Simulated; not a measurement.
## Geometry relaxation, with input and output: CO

System: CO.
Method: wB97X-V/def2-SVP, RKS.

Figures and captions count atoms from 1; the log counts them from 0 in places.

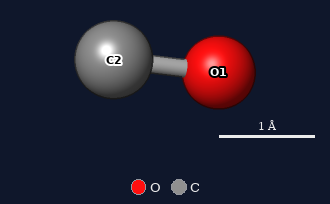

*The input geometry (ball-and-stick view, seen at a tilt; atoms are numbered from 1 in the order of the input).*

Bond lengths as drawn: C–O 1.16 Å.

Results in brief

```csv
quantity,value
outcome,converged
total energy,−113.190123 hartree
basis functions,28
largest force,0.010 eV/Å
SCF solution under orbital rotations,stable
dipole moment,0.19 D
hardware,"1 thread of Arm Neoverse V1, 24 GiB of memory available, shared host"
wall time,3.6 s
peak memory,0.091 GiB
```

Input file
```yaml
crystal:
  periodic: [false, false, false]
  atoms:
    - {symbol: O, position_ang: [-1.726000, -0.301300, 2.353900]}
    - {symbol: C, position_ang: [-1.034500, -0.244700, 1.421600]}
basis:
  gaussian:
    orbitals: def2-SVP
hamiltonian:
  xc: {name: wB97X-V}
relax: {}
```

Command:
```bash
dft run run.yaml --threads 1 --pin off --max-ram 3480MiB --events-out events.jsonl --progress --plain --runs-dir runs
```

Output
```
The last accepted step is kept in runs//last_step.txt (removed where the run ends without a failure and the disk answers)
Functional definition: wB97X-V
  name "wB97X-V"
  parameter omega = 0.3/bohr
  parameter cx = 0.167
  parameter cx1 = 0.603
  parameter cx2 = 1.194
  parameter css0 = 0.556
  parameter css1 = -0.257
  parameter cos0 = 1.219
  parameter cos1 = -1.850
  parameter b = 6.0
  parameter c = 0.01
  exchange = spin_sum(e_x_unif_sr(omega)*poly(b97_u_x, 1 - cx, cx1, cx2)) + cx*exact_x_sr(omega) + exact_x_lr(omega)
  correlation = spin_sum(e_c_pw_same_spin*poly(b97_u_same, css0, css1))
      + integral(e_c_pw_opposite_spin*poly(b97_u_opposite, cos0, cos1)) + vv10(b, c)
303 factors; integrals over basis functions are off by at most 1.9e-4 eV
76 factors; integrals over basis functions are off by at most 2.4e-6 eV
mean field evaluation 1: about -3078.6148 eV, gradient 2.8e1 eV
mean field evaluation 2: about -3076.8512 eV, gradient 4.4e1 eV
mean field evaluation 4: about -3079.9958 eV, gradient 3.9e-1 eV
mean field evaluation 8: about -3079.9976 eV, gradient 1.3e-3 eV
mean field -3079.99763319 eV, -113.1878253225 hartree, gradient 1.5e-5 eV, S^2 0.000000; 0 other end points of the search recorded, 0 dependent functions left out
the calculation of the forces begins
reference -3079.99763251 eV, -113.1878252975 hartree; 7, 7 occupied and 21, 21 virtual orbitals, 303 factors
relax step   1: F+E_penalty+E_count = -3079.99763319 eV  Δ(F+E_penalty+E_count) = +0.000e0 eV  max|allowed force component| = 3.019e0 eV/Å  Δτ_max = 0.0000 Å  (22 SCF iters, accepted)
these checks for a lower state are left out or cut short: starts, cluster_reference, orbital_swaps, neighbouring_geometries, increment
303 factors; integrals over basis functions are off by at most 1.5e-4 eV
76 factors; integrals over basis functions are off by at most 2.3e-6 eV
mean field evaluation 16: about -3080.0601 eV, gradient 2.1e-2 eV
mean field -3080.06008119 eV, -113.1901202441 hartree, gradient 1.6e-5 eV, S^2 0.000000; 0 other end points of the search recorded, 0 dependent functions left out
the calculation of the forces begins
reference -3080.06008051 eV, -113.1901202191 hartree; 7, 7 occupied and 21, 21 virtual orbitals, 303 factors
relax step   2: F+E_penalty+E_count = -3080.06008119 eV  Δ(F+E_penalty+E_count) = -6.245e-2 eV  max|allowed force component| = 1.102e-1 eV/Å  Δτ_max = 0.0165 Å  (22 SCF iters, accepted)
these checks for a lower state are left out or cut short: starts, cluster_reference, orbital_swaps, neighbouring_geometries, increment
303 factors; integrals over basis functions are off by at most 1.5e-4 eV
76 factors; integrals over basis functions are off by at most 2.3e-6 eV
mean field -3080.06015253 eV, -113.1901228659 hartree, gradient 5.7e-5 eV, S^2 0.000000; 0 other end points of the search recorded, 0 dependent functions left out
the calculation of the forces begins
reference -3080.06015185 eV, -113.1901228409 hartree; 7, 7 occupied and 21, 21 virtual orbitals, 303 factors
relax step   3: F+E_penalty+E_count = -3080.06015253 eV  Δ(F+E_penalty+E_count) = -7.134e-5 eV  max|allowed force component| = 8.118e-3 eV/Å  Δτ_max = 0.0006 Å  (17 SCF iters, accepted)
303 factors; integrals over basis functions are off by at most 1.5e-4 eV
76 factors; integrals over basis functions are off by at most 2.3e-6 eV
mean field evaluation 32: about -3080.0601 eV, gradient 4.4e-2 eV
```

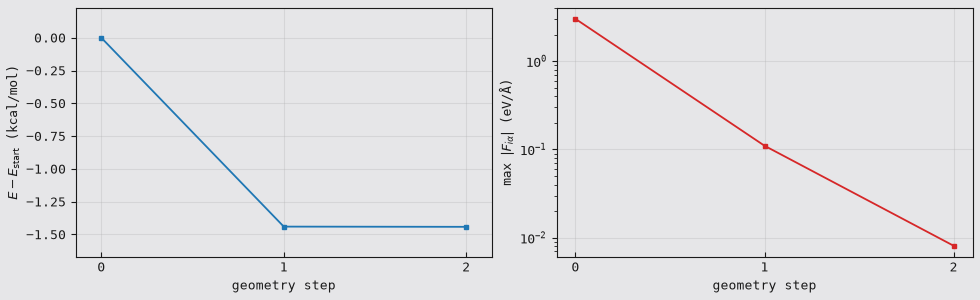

*Progress of the relaxation, step by step (the first geometry is step 0 here and step 1 in the log).*

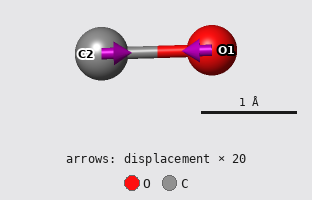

*The starting structure with the displacements as pink arrows, magnified 20 times (ball-and-stick view, seen at a tilt). The two geometries are laid on each other by the best rigid fit.*

The largest moves after the best rigid fit, 0.016 Å, are those of O1 and C2. Largest moves by element: C 0.016 Å, O 0.016 Å. Distances before and after: O1–C2 1.162 → 1.130 Å. After 2 geometry steps the energy has fallen by 1.44 kcal/mol. The largest force component goes from 3 to 0.0081 eV/Å. (Atoms are counted from 1 in the order of the input.)

```
mean field -3080.06015253 eV, -113.1901228659 hartree, gradient 5.7e-5 eV, S^2 0.000000; 1 other end points of the search recorded, 0 dependent functions left out
the calculation of the forces begins
reference -3080.06015185 eV, -113.1901228409 hartree; 7, 7 occupied and 21, 21 virtual orbitals, 303 factors
Total energy: -3080.06015185 eV, -113.1901228409 hartree
Atom 0 at    -1.716492    -0.300522     2.341082 Å, force     0.006021     0.000493    -0.008118 eV/Å
Atom 1 at    -1.044008    -0.245478     1.434418 Å, force    -0.006021    -0.000493     0.008118 eV/Å
Dipole moment:    -0.022970    -0.001880     0.030968 e Å
```

Trajectory as extended XYZ (Å, eV, eV/Å), 3 frames, from step=1 to step=3
```
2
Properties=species:S:1:pos:R:3:forces:R:3 step=1 energy=-3079.99763
O    -1.7260   -0.3013    2.3539    2.2395   0.1833  -3.0194
C    -1.0345   -0.2447    1.4216   -2.2395  -0.1833   3.0194
2
Properties=species:S:1:pos:R:3:forces:R:3 step=2 energy=-3080.06008
O    -1.7162   -0.3005    2.3406   -0.0818  -0.0067   0.1102
C    -1.0443   -0.2455    1.4349    0.0818   0.0067  -0.1102
2
Properties=species:S:1:pos:R:3:forces:R:3 step=3 energy=-3080.06015
O    -1.7165   -0.3005    2.3411    0.0060   0.0005  -0.0081
C    -1.0440   -0.2455    1.4344   -0.0060  -0.0005   0.0081
```
